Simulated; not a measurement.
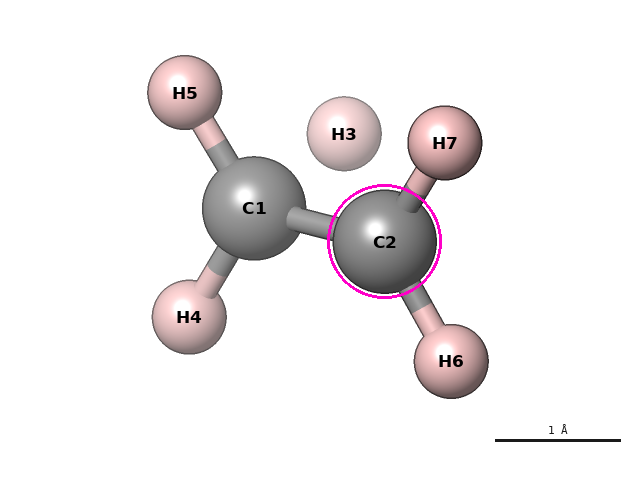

The picture comes from a calculation with the program.

Orthographic view. Atoms fade into the background with distance from the viewer. State: neutral, doublet. Geometry: atoms displaced at random (about 0.03 Å) from a stationary point of GFN2-xTB.

Q: Name the neighbours of the circled atom.

A: The circled atom is C2; it is bonded to C1, H6, H7.

Q: Which atom is farthest from the viewer?

A: H3, 1.8 Å behind the mean position.

Q: Which atom is nearest the viewer?

A: H7, 1.2 Å in front of the mean position.

Timing: the CCSD(T)/def2-TZVPP run behind this (7 atoms in its input) needed 92 s of wall time on 4 threads (processor not recorded). The program was a development build.
